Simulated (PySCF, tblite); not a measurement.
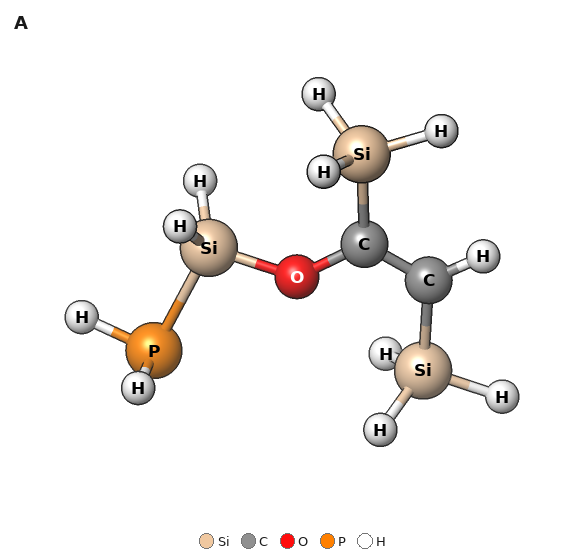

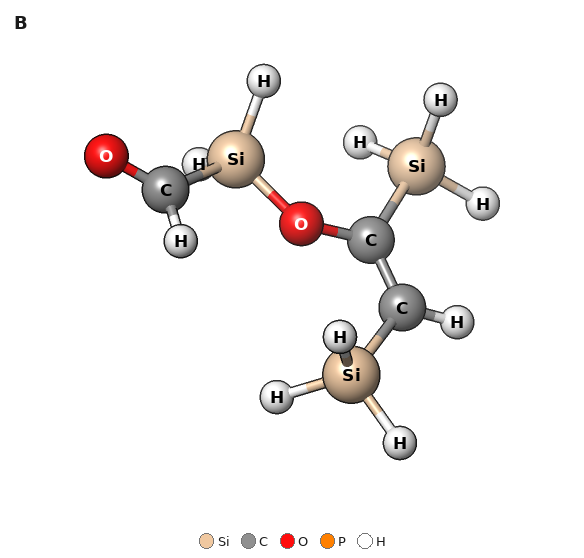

Two related species, optimised with GFN2-xTB; properties computed with PySCF 2.14.0. Both: charge 0, singlet.

What are A and B?

Answer. A is C2H11OPSi3 ([SiH3]/C=C(/[SiH3])O[SiH2]P), B is C3H10O2Si3 (O=C[SiH2]O/C([SiH3])=C\[SiH3]).

Compare them. With PBE0/pcSseg-1: dipole moment (D), HOMO–LUMO gap (eV), HOMO energy (Kohn–Sham orbital) (eV).

```
                            quantity      A      B
                   dipole moment (D)   2.07   2.93
                  HOMO–LUMO gap (eV)   6.54   5.46
HOMO energy (Kohn–Sham orbital) (eV)  −7.19  −7.10
```

Each is one conformer, and GFN2-xTB frequency runs at these geometries show minima.

The geometry is semi-empirical. Around P, Si such bond lengths and angles can be off by a tenth of an ångström or more and by several degrees, and values that hang on the shape move with them.

Wall-clock times with 18 atoms in the input: PBE0/pcSseg-1 NMR shielding in PySCF (2 runs), 71 to 74 s each. They ran on one thread of Arm Neoverse N1. The hosts were shared, so the times are rough.
